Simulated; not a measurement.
## Single-point calculation of Zn$_{46}$MgO$_{48}$ (charge −1) (part 1 of 2)

System: Zn$_{46}$MgO$_{48}$ (defect cell, 95 atoms in the cell, total charge −1).
Method: DFT, HSE06, PAW, plane waves (unnamed code).

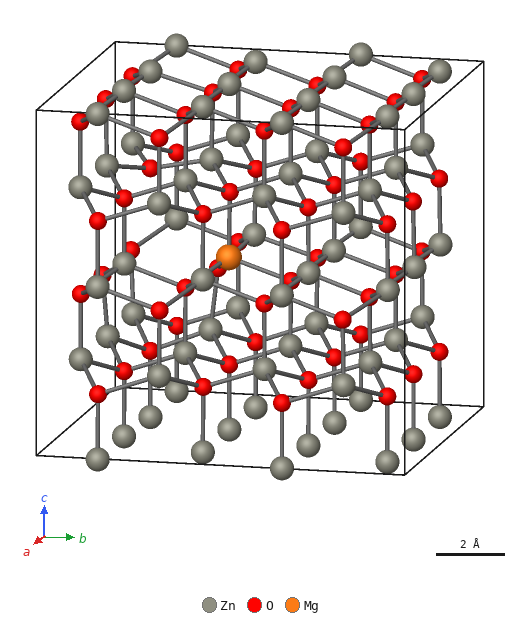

*The structure as given in the input (ball-and-stick view of the cell of the calculation, seen slightly off an axis).*

**Input**
```yaml
crystal:
  lattice:
    - [9.689772, 0.000000, 0.000000]
    - [0.000000, 11.188785, 0.000000]
    - [0.000000, 0.000000, 10.429038]
  atoms:
    - { symbol: Zn, position: [0.169341, 0.085160, 0.250278] }
    - { symbol: Zn, position: [0.168701, 0.083817, 0.743800] }
    - { symbol: Zn, position: [0.000178, 0.333165, 0.249500] }
    - { symbol: Zn, position: [0.000388, 0.333130, 0.748553] }
    - { symbol: Zn, position: [0.495821, 0.085637, 0.250507] }
    - { symbol: Zn, position: [0.498550, 0.083983, 0.745028] }
    - { symbol: Zn, position: [0.331529, 0.329680, 0.251451] }
    - { symbol: Zn, position: [0.333529, 0.332340, 0.744571] }
    - { symbol: Zn, position: [0.166309, 0.581504, 0.251091] }
    - { symbol: Zn, position: [0.166325, 0.583506, 0.749174] }
    - { symbol: Zn, position: [0.000982, 0.834502, 0.251044] }
    - { symbol: Zn, position: [0.999212, 0.833778, 0.749509] }
    - { symbol: Zn, position: [0.833559, 0.084806, 0.250787] }
    - { symbol: Zn, position: [0.833382, 0.083823, 0.748757] }
    - { symbol: Zn, position: [0.666444, 0.332615, 0.249961] }
    - { symbol: Zn, position: [0.665064, 0.333306, 0.749624] }
    - { symbol: Zn, position: [0.499297, 0.582180, 0.251325] }
    - { symbol: Zn, position: [0.499509, 0.583150, 0.750374] }
    - { symbol: Zn, position: [0.332643, 0.833437, 0.249832] }
    - { symbol: Zn, position: [0.332924, 0.833682, 0.748434] }
    - { symbol: Zn, position: [0.832772, 0.583871, 0.250437] }
    - { symbol: Zn, position: [0.832745, 0.582887, 0.750963] }
    - { symbol: Zn, position: [0.665238, 0.834964, 0.250898] }
    - { symbol: Zn, position: [0.666491, 0.833908, 0.749798] }
    - { symbol: Zn, position: [0.004803, 0.167311, 0.498731] }
    - { symbol: Zn, position: [0.000256, 0.166522, 0.998371] }
    - { symbol: Zn, position: [0.332902, 0.166685, 0.988952] }
    - { symbol: Zn, position: [0.168807, 0.413290, 0.498130] }
    - { symbol: Zn, position: [0.166451, 0.416697, 0.998167] }
    - { symbol: Zn, position: [0.998687, 0.666149, 0.500839] }
    - { symbol: Zn, position: [0.999599, 0.666889, 0.000794] }
    - { symbol: Zn, position: [0.664207, 0.166875, 0.498525] }
    - { symbol: Zn, position: [0.666201, 0.166394, 0.999150] }
    - { symbol: Zn, position: [0.499192, 0.416518, 0.999927] }
    - { symbol: Zn, position: [0.333082, 0.665019, 0.498660] }
    - { symbol: Zn, position: [0.332697, 0.666670, 0.000435] }
    - { symbol: Zn, position: [0.167250, 0.918601, 0.497976] }
    - { symbol: Zn, position: [0.166283, 0.916825, 0.998587] }
    - { symbol: Zn, position: [0.832943, 0.415955, 0.500049] }
    - { symbol: Zn, position: [0.832971, 0.416178, 0.000196] }
    - { symbol: Zn, position: [0.666467, 0.667632, 0.500637] }
    - { symbol: Zn, position: [0.666113, 0.667039, 0.001015] }
    - { symbol: Zn, position: [0.498075, 0.919128, 0.498379] }
    - { symbol: Zn, position: [0.499429, 0.916874, 0.999224] }
    - { symbol: Zn, position: [0.833599, 0.918559, 0.498321] }
    - { symbol: Zn, position: [0.833044, 0.917374, 0.000610] }
    - { symbol: O, position: [0.999402, 0.167389, 0.187077] }
    - { symbol: O, position: [0.999072, 0.167082, 0.688372] }
    - { symbol: O, position: [0.333126, 0.166507, 0.180726] }
    - { symbol: O, position: [0.333714, 0.167005, 0.709210], spin: 0.125 }
    - { symbol: O, position: [0.165108, 0.416706, 0.186528] }
    - { symbol: O, position: [0.165331, 0.417986, 0.688534] }
    - { symbol: O, position: [0.999867, 0.666932, 0.190034] }
    - { symbol: O, position: [0.998704, 0.666601, 0.690377] }
    - { symbol: O, position: [0.666952, 0.166686, 0.187877] }
    - { symbol: O, position: [0.667697, 0.167285, 0.688394] }
    - { symbol: O, position: [0.500669, 0.416464, 0.188400] }
    - { symbol: O, position: [0.500771, 0.418277, 0.688195], spin: 0.125 }
    - { symbol: O, position: [0.332796, 0.665966, 0.189834] }
    - { symbol: O, position: [0.333160, 0.666470, 0.688884] }
    - { symbol: O, position: [0.166887, 0.915890, 0.187233] }
    - { symbol: O, position: [0.165564, 0.915029, 0.688241] }
    - { symbol: O, position: [0.833112, 0.417306, 0.189448] }
    - { symbol: O, position: [0.832723, 0.416866, 0.689754] }
    - { symbol: O, position: [0.665941, 0.667482, 0.190302] }
    - { symbol: O, position: [0.666816, 0.666841, 0.690411] }
    - { symbol: O, position: [0.498934, 0.916481, 0.188139] }
    - { symbol: O, position: [0.500238, 0.915404, 0.688291] }
    - { symbol: O, position: [0.833218, 0.917138, 0.190132] }
    - { symbol: O, position: [0.832847, 0.916941, 0.688525] }
    - { symbol: O, position: [0.150203, 0.074767, 0.430910], spin: 0.125 }
    - { symbol: O, position: [0.163641, 0.081712, 0.937422] }
    - { symbol: O, position: [0.998425, 0.334202, 0.438831] }
    - { symbol: O, position: [0.999030, 0.333689, 0.938062] }
    - { symbol: O, position: [0.515618, 0.076039, 0.431678], spin: 0.125 }
    - { symbol: O, position: [0.502635, 0.081726, 0.938237] }
    - { symbol: O, position: [0.332723, 0.350160, 0.430588], spin: 0.125 }
    - { symbol: O, position: [0.333037, 0.336396, 0.937905] }
    - { symbol: O, position: [0.164175, 0.584448, 0.439937] }
    - { symbol: O, position: [0.165804, 0.584341, 0.938832] }
    - { symbol: O, position: [0.997798, 0.831306, 0.439996] }
    - { symbol: O, position: [0.998615, 0.832947, 0.939110] }
    - { symbol: O, position: [0.833804, 0.085007, 0.439834] }
    - { symbol: O, position: [0.833041, 0.083169, 0.938311] }
    - { symbol: O, position: [0.667311, 0.333711, 0.439133], spin: 0.125 }
    - { symbol: O, position: [0.666479, 0.333598, 0.938902] }
    - { symbol: O, position: [0.501668, 0.584468, 0.440268], spin: 0.125 }
    - { symbol: O, position: [0.499845, 0.584093, 0.939776] }
    - { symbol: O, position: [0.332941, 0.831829, 0.439397] }
    - { symbol: O, position: [0.333077, 0.832657, 0.938149] }
    - { symbol: O, position: [0.832232, 0.583026, 0.439816] }
    - { symbol: O, position: [0.832673, 0.583374, 0.940430] }
    - { symbol: O, position: [0.667300, 0.833104, 0.440060] }
    - { symbol: O, position: [0.666976, 0.833158, 0.939428] }
    - { symbol: Mg, position: [0.498900, 0.415249, 0.498504], spin: 0.125 }
  symmetry: { detect: false }
kpoints:
  mp_grid: { grid: [1, 1, 1], shift: [0.25, 0.25, 0.25] }
hamiltonian:
  xc: hse06
total_charge: -1
magnetization:
  spin_polarized: true
scf:
  occupations: { method: fermi_dirac, width: 0.01 }
output:
  forces: true
  eigenvalues: true
  populations: true
  charged_corrections: { epsilon: 8.3 }
  eigenstates: { kpoints: [[0.25, 0.25, 0.25]], e_range: [-6.0, 6.0], localisation: true }
  write_density: true
  write_potential: true
  elf: true
  volumetric_format: npy
```

Launch command:
```bash
dft run in.yaml --threads 4 --pin off --max-ram 61750MiB --runs-dir r --events-out ev --progress --plain --backend cuda --devices 0, --max-vram 37GiB
```

**Output**
```
Pseudopotentials: kind: paw
Functional definition: HSE06
  parameter a = 0.25
  parameter omega = 0.11/bohr
  exchange = pbe_x - a*pbe_x_sr(omega) + a*exact_x_sr(omega)
  correlation = pbe_c
Crystal: 95 atoms, lattice volume = 1130.683 Å³
Basis set: ecut = 420 eV, 22135 PW (Γ), exchange–correlation on 144×150×144 points (8 copies of the dense FFT grid, shifted against one another)
Bands: 521, of which v1, the nominal top of the filled ones, is band 426 counted from 1 (425 counted from 0)
Symmetry: 1 space group operations
k-points: 1
Non-local potential: Zn, projectors of the file, l = 0: 2, l = 1: 2, l = 2: 3, l = 3: 1
Non-local potential: O, projectors of the file, l = 0: 2, l = 1: 2, l = 2: 1
Non-local potential: Mg, projectors of the file, l = 0: 3, l = 1: 2, l = 2: 1
PAW form: soft (Blöchl's): semilocal exchange-correlation on the pseudo side does not see the compensation charge
PAW frozen core: Zn, regenerated for the run's functional, and the local potential with it (the file was generated under x = pbe(κ = 0.804, μ = 0.2195149727645171), c = pbe(β = 0.06672455060314922))
PAW frozen core: O, regenerated for the run's functional, and the local potential with it (the file was generated under x = pbe(κ = 0.804, μ = 0.2195149727645171), c = pbe(β = 0.06672455060314922))
PAW frozen core: Mg, regenerated for the run's functional, and the local potential with it (the file was generated under x = pbe(κ = 0.804, μ = 0.2195149727645171), c = pbe(β = 0.06672455060314922))
PAW one-centre angular grid: Zn, 590 points (default); XC on 64 Gauss nodes
PAW one-centre angular grid: O, 110 points (default); XC on 96 Gauss nodes
PAW one-centre angular grid: Mg, 110 points (default); XC on 96 Gauss nodes
Initial density: superposition of atomic densities (chi_scale 0.1, normalization cell, long waves kept (reshape's long-wave potential 0.20 eV rms))
Starting moments: Σ|m| = 1 μB on 8 of 95 sites
Initial wavefunctions: pseudopotential atomic-orbital guess
Functional: x = pbe(κ = 0.804, μ = 0.2195149727645171), c = pbe(β = 0.06672455060314922), warm-up for x = pbe(κ = 0.804, μ = 0.2195149727645171) + 0.25 (exact − pbe) at short range (hse, ω = 0.20786987370883472 Å⁻¹), c = pbe(β = 0.06672455060314922); HSE06 as pw.x's `hse` composes it (authors' and Libxc's form: `xc: wpbeh`)
iter 1 solved again at ethr=7.25e-3 eV; its pass at ethr=1.00e-1 eV (dr2=6.17e1 eV) is discarded
SCF iter   1: F=—  HF=-181863.506440 eV  |F-HF|=—  |Δ(HF+E_count)|=         —  Δρ=4.94e-2 (↑4.87e-2 ↓4.94e-2)  dr2=5.94e1  dr2_m=3.04e-1  M=0.993 μB ∫|m|=1.133 μB  β_m=0.30  ethr=7.25e-3  ⟨swp⟩=18.0  Hψ=5998  notcnv=0
preconditioner: auto → none  [insulator: Δε(μ)=0.113 eV  Ē_g=13.943 eV  σ=0.010 eV  W_gap=0.99  n_scr=336 (ndim 8)  ℏωp=32.1 eV  f_vac=0.009  D(μ)=0.69/eV (n_scr^D=0)]
SCF iter   2: F=—  HF=-181845.750161 eV  |F-HF|=—  |Δ(HF+E_count)|=    1.78e1  Δρ=2.53e-2 (↑2.15e-2 ↓2.53e-2)  dr2=1.58e1  dr2_m=3.82e-1  M=0.973 μB ∫|m|=1.125 μB  β_m=0.30  ethr=6.98e-3  ⟨swp⟩=5.0  Hψ=2393  notcnv=0
SCF iter   3: F=—  HF=-181846.057483 eV  |F-HF|=—  |Δ(HF+E_count)|=   3.07e-1  Δρ=1.94e-2 (↑1.20e-2 ↓1.94e-2)  dr2=1.23e1  dr2_m=3.28e-1  M=1.000 μB ∫|m|=1.150 μB  β_m=0.30  ethr=1.85e-3  ⟨swp⟩=5.5  Hψ=3032  notcnv=0
SCF iter   4: F=—  HF=-181844.081373 eV  |F-HF|=—  |Δ(HF+E_count)|=    1.98e0  Δρ=1.36e-2 (↑6.16e-3 ↓1.36e-2)  dr2=4.40e0  dr2_m=3.09e-1  M=1.000 μB ∫|m|=1.146 μB  β_m=0.30  ethr=1.45e-3  ⟨swp⟩=4.5  Hψ=2268  notcnv=0
SCF iter   5: F=—  HF=-181843.804233 eV  |F-HF|=—  |Δ(HF+E_count)|=   2.77e-1  Δρ=8.79e-3 (↑5.02e-3 ↓8.79e-3)  dr2=1.82e0  dr2_m=1.02e-1  M=0.999 μB ∫|m|=1.137 μB  β_m=0.30  ethr=5.17e-4  ⟨swp⟩=5.5  Hψ=2323  notcnv=0
SCF iter   6: F=—  HF=-181844.016267 eV  |F-HF|=—  |Δ(HF+E_count)|=   2.12e-1  Δρ=1.54e-2 (↑3.65e-3 ↓1.54e-2)  dr2=5.46e0  dr2_m=4.96e-1  M=0.998 μB ∫|m|=1.175 μB  β_m=0.30  ethr=2.14e-4  ⟨swp⟩=8.0  Hψ=2508  notcnv=0  defer=2
SCF iter   7: F=—  HF=-181843.746051 eV  |F-HF|=—  |Δ(HF+E_count)|=   2.70e-1  Δρ=6.47e-3 (↑2.02e-3 ↓6.47e-3)  dr2=1.02e0  dr2_m=8.75e-2  M=1.000 μB ∫|m|=1.134 μB  β_m=0.30  ethr=2.14e-4  ⟨swp⟩=5.0  Hψ=2272  notcnv=0
SCF iter   8: F=—  HF=-181843.759431 eV  |F-HF|=—  |Δ(HF+E_count)|=   1.34e-2  Δρ=6.08e-3 (↑1.33e-3 ↓6.08e-3)  dr2=6.87e-1  dr2_m=9.32e-2  M=0.999 μB ∫|m|=1.145 μB  β_m=0.30  ethr=1.19e-4  ⟨swp⟩=4.5  Hψ=2267  notcnv=0
Mixer restart at iter 8: flushing history
spin-set hold released at iteration 8 (site moments contracting): the magnetisation degrees of freedom join the quasi-Newton model from the next iteration; the mixer history was flushed
SCF iter   9: F=—  HF=-181843.976936 eV  |F-HF|=—  |Δ(HF+E_count)|=   2.18e-1  Δρ=9.83e-3 (↑2.89e-3 ↓9.83e-3)  dr2=2.68e0  dr2_m=1.51e-1  M=1.000 μB ∫|m|=1.157 μB  β_m=0.17  ethr=8.08e-5  ⟨swp⟩=7.0  Hψ=2658  notcnv=0  recentre
SCF iter  10: F=—  HF=-181843.727993 eV  |F-HF|=—  |Δ(HF+E_count)|=   2.49e-1  Δρ=5.41e-3 (↑8.61e-4 ↓5.41e-3)  dr2=4.63e-1  dr2_m=8.29e-2  M=0.999 μB ∫|m|=1.144 μB  β_m=0.14  ethr=8.08e-5  ⟨swp⟩=5.0  Hψ=2494  notcnv=0
SCF iter  11: F=—  HF=-181843.702751 eV  |F-HF|=—  |Δ(HF+E_count)|=   2.52e-2  Δρ=2.50e-3 (↑9.60e-4 ↓2.50e-3)  dr2=6.69e-2  dr2_m=2.18e-2  M=0.999 μB ∫|m|=1.130 μB  β_m=0.20  ethr=5.44e-5  ⟨swp⟩=3.0  Hψ=2088  notcnv=0
SCF iter  12: F=—  HF=-181843.709988 eV  |F-HF|=—  |Δ(HF+E_count)|=   7.24e-3  Δρ=3.05e-3 (↑1.02e-3 ↓3.05e-3)  dr2=1.43e-1  dr2_m=2.97e-2  M=1.000 μB ∫|m|=1.138 μB  β_m=0.14  ethr=7.86e-6  ⟨swp⟩=8.0  Hψ=2488  notcnv=0  defer=2
SCF iter  13: F=—  HF=-181843.711586 eV  |F-HF|=—  |Δ(HF+E_count)|=   1.60e-3  Δρ=2.01e-3 (↑8.30e-4 ↓2.01e-3)  dr2=1.30e-1  dr2_m=5.39e-3  M=1.000 μB ∫|m|=1.130 μB  β_m=0.28  ethr=7.86e-6  ⟨swp⟩=6.5  Hψ=2320  notcnv=0  defer=2
SCF iter  14: F=—  HF=-181843.737004 eV  |F-HF|=—  |Δ(HF+E_count)|=   2.54e-2  Δρ=4.22e-3 (↑5.81e-4 ↓4.22e-3)  dr2=3.74e-1  dr2_m=3.99e-2  M=1.000 μB ∫|m|=1.154 μB  β_m=0.18  ethr=7.86e-6  ⟨swp⟩=7.0  Hψ=2474  notcnv=0  recentre
SCF iter  15: F=—  HF=-181843.714446 eV  |F-HF|=—  |Δ(HF+E_count)|=   2.26e-2  Δρ=2.24e-3 (↑3.97e-4 ↓2.24e-3)  dr2=9.15e-2  dr2_m=1.40e-2  M=1.000 μB ∫|m|=1.144 μB  β_m=0.21  ethr=7.86e-6  ⟨swp⟩=6.0  Hψ=2323  notcnv=0  defer=2
SCF iter  16: F=—  HF=-181843.712363 eV  |F-HF|=—  |Δ(HF+E_count)|=   2.08e-3  Δρ=1.58e-3 (↑2.53e-4 ↓1.58e-3)  dr2=4.40e-2  dr2_m=7.10e-3  M=1.000 μB ∫|m|=1.144 μB  β_m=0.35  ethr=7.86e-6  ⟨swp⟩=3.0  Hψ=2061  notcnv=0
SCF iter  17: F=—  HF=-181843.710533 eV  |F-HF|=—  |Δ(HF+E_count)|=   1.83e-3  Δρ=5.37e-4 (↑1.28e-4 ↓5.37e-4)  dr2=4.74e-3  dr2_m=8.60e-4  M=1.000 μB ∫|m|=1.144 μB  β_m=0.36  ethr=5.17e-6  ⟨swp⟩=4.0  Hψ=2112  notcnv=0
SCF iter  18: F=—  HF=-181843.710347 eV  |F-HF|=—  |Δ(HF+E_count)|=   1.86e-4  Δρ=3.14e-4 (↑5.89e-5 ↓3.14e-4)  dr2=2.12e-3  dr2_m=1.95e-4  M=1.000 μB ∫|m|=1.144 μB  β_m=0.39  ethr=5.57e-7  ⟨swp⟩=9.5  Hψ=2478  notcnv=0  defer=2
iter 19 solved again at ethr=1.71e-8 eV; its pass at ethr=2.49e-7 eV (dr2=1.46e-4 eV) is discarded
Initial density: handed on by an earlier stage of this run
Starting moments: Σ|m| = 1 μB on 8 of 95 sites; this step starts from the density that it was given
Initial wavefunctions: those handed on with the density
Functional: x = pbe(κ = 0.804, μ = 0.2195149727645171) + 0.25 (exact − pbe) at short range (hse, ω = 0.20786987370883472 Å⁻¹), c = pbe(β = 0.06672455060314922); HSE06 as pw.x's `hse` composes it (authors' and Libxc's form: `xc: wpbeh`)
Exchange kernel: α = 0.2500, screened, ω = 0.2079 Å⁻¹, Wigner–Seitz truncation, v(0) = 922.7512 eV·Å³, q-mesh 1×1×1, nearest image of the exchange supercell L = 9.69 Å, pair-density grid 48×54×50, without the augmentation charges, whose exchange is taken in its separable form (sized by the pseudopotential files, 72×75×72 at the most), smooth part of the exchange summed in real space on grids 54×60
Frozen-core exchange: fock
preconditioner: auto → none  [insulator: Δε(μ)=0.373 eV  Ē_g=15.765 eV  σ=0.010 eV  W_gap=1.00  n_scr=336 (ndim 8)  ℏωp=32.1 eV  f_vac=0.044  D(μ)=0.00/eV (n_scr^D=0)]
hybrid outer 1: dexx = +4.842e-1 eV, tail = 3.42e-1 eV
preconditioner: auto → none  [insulator: Δε(μ)=0.415 eV  Ē_g=15.537 eV  σ=0.010 eV  W_gap=1.00  n_scr=336 (ndim 8)  ℏωp=32.1 eV  f_vac=0.053  D(μ)=0.00/eV (n_scr^D=0)]
hybrid outer 2: dexx = +4.298e-2 eV, tail = 1.12e-2 eV, Δε = 1.42e-1 eV (about 3.53e-2 eV left of the loop's levels), ΔF = 2.08e-1 eV/Å (tail 1.73e-1)
preconditioner: auto → none  [insulator: Δε(μ)=0.436 eV  Ē_g=15.516 eV  σ=0.010 eV  W_gap=1.00  n_scr=336 (ndim 8)  ℏωp=32.1 eV  f_vac=0.054  D(μ)=0.00/eV (n_scr^D=0)]
Mixer restart at iter 7: flushing history
hybrid outer 3: dexx = +1.066e-2 eV, tail = 1.04e-4 eV, Δε = 1.77e-1 eV (about 2.96e-2 eV left of the loop's levels), ΔF = 9.96e-2 eV/Å (tail 2.84e-2)
preconditioner: auto → none  [insulator: Δε(μ)=0.422 eV  Ē_g=15.516 eV  σ=0.010 eV  W_gap=1.00  n_scr=336 (ndim 8)  ℏωp=32.1 eV  f_vac=0.054  D(μ)=0.00/eV (n_scr^D=0)]
SCF iter   9: F=—  HF=-181836.950041 eV  |F-HF|=—  |Δ(HF+E_count)|=   5.53e-9  Δρ=4.37e-6 (↑4.28e-7 ↓4.37e-6)  dr2=5.17e-7  dr2_m=5.23e-8  M=1.000 μB ∫|m|=1.281 μB  β_m=0.79  ethr=1.39e-11  ⟨swp⟩=8.0  Hψ=2421  notcnv=0  defer=2
SCF iter  10: F=—  HF=-181836.950041 eV  |F-HF|=—  |Δ(HF+E_count)|=   1.44e-7  Δρ=2.10e-6 (↑1.15e-6 ↓2.10e-6)  dr2=1.61e-7  dr2_m=4.98e-9  M=1.000 μB ∫|m|=1.281 μB  β_m=0.71  ethr=1.39e-11  ⟨swp⟩=8.0  Hψ=2251  notcnv=0  defer=2
SCF iter  11: F=—  HF=-181836.950041 eV  |F-HF|=—  |Δ(HF+E_count)|=   1.45e-8  Δρ=7.97e-7 (↑5.08e-7 ↓7.97e-7)  dr2=2.23e-8  dr2_m=1.71e-9  M=1.000 μB ∫|m|=1.281 μB  β_m=0.65  ethr=1.39e-11  ⟨swp⟩=6.5  Hψ=2121  notcnv=0  defer=6
SCF iter  12: F=—  HF=-181836.950041 eV  |F-HF|=—  |Δ(HF+E_count)|=   8.18e-9  Δρ=1.20e-6 (↑2.25e-7 ↓1.20e-6)  dr2=3.72e-8  dr2_m=4.28e-9  M=1.000 μB ∫|m|=1.281 μB  β_m=0.67  ethr=8.32e-12 (applied; sched 2.11e-12)  ⟨swp⟩=4.0  Hψ=1905  notcnv=0  defer=4
SCF iter  13: F=—  HF=-181836.950041 eV  |F-HF|=—  |Δ(HF+E_count)|=   6.69e-9  Δρ=7.65e-7 (↑1.09e-7 ↓7.65e-7)  dr2=1.67e-8  dr2_m=1.57e-9  M=1.000 μB ∫|m|=1.281 μB  β_m=0.69  ethr=8.32e-12 (applied; sched 2.11e-12)  ⟨swp⟩=4.5  Hψ=1907  notcnv=0  defer=4
SCF iter  14: F=—  HF=-181836.950041 eV  |F-HF|=—  |Δ(HF+E_count)|=   4.19e-9  Δρ=1.32e-7 (↑9.52e-8 ↓1.32e-7)  dr2=4.45e-10  dr2_m=5.61e-11  M=1.000 μB ∫|m|=1.281 μB  β_m=0.62  ethr=8.35e-12 (applied; sched 1.17e-12)  ⟨swp⟩=4.5  Hψ=1922  notcnv=0  defer=8
SCF iter  15: F=—  HF=-181836.950041 eV  |F-HF|=—  |Δ(HF+E_count)|=  5.82e-11  Δρ=1.03e-7 (↑4.25e-8 ↓1.03e-7)  dr2=1.67e-10  dr2_m=4.28e-11  M=1.000 μB ∫|m|=1.281 μB  β_m=0.70  ethr=1.49e-11 (applied; sched 1.00e-12)  ⟨swp⟩=5.0  Hψ=1900  notcnv=0
SCF iter  16: F=-181836.950041 eV  HF=-181836.950041 eV  |F-HF|=8.73e-11  |Δ(HF+E_count)|=  2.91e-11  Δρ=6.65e-8 (↑2.59e-8 ↓6.65e-8)  dr2=8.92e-11  dr2_m=1.81e-11  M=1.000 μB ∫|m|=1.281 μB  ethr=1.49e-11 (applied; sched 1.00e-12)  ⟨swp⟩=5.0  Hψ=1900  notcnv=0
SCF 5 converged in 16 iterations: F = -181836.950041 eV  dr2 = 8.92e-11
  Residual-converged pass: ⟨swp⟩=3.0  Hψ=1986  notcnv=0  max |occ|·‖R‖ = 2.3e-7 eV (tolerance 2.7e-7 eV)  dr2=8.90e-11  dr2_m=1.87e-11  dr2_onsite=6.60e-12  max |Δocc| = 5.6e-19
  greatest PAW one-centre occupation: 1.000 electrons in one spin orbital (limit 2), on the Mg atom at site 94 (counted from 0), in its partial waves of l = 0
hybrid outer 4: dexx = +1.541e-4 eV, tail = 7.57e-7 eV, magnetization grown 1.3906 times (not accepted), Δε = 2.76e-2 eV (about 3.62e-3 eV left of the loop's levels), ΔF = 1.43e-2 eV/Å (tail 3.53e-3)
```

The HSE06 single point behind this (95 atoms in its input) needed 2.8 min (wall time) on one NVIDIA H100 GPU, with 4 threads of AMD EPYC 7R13. The host was shared, so the time is rough. The unnamed code was a development build.
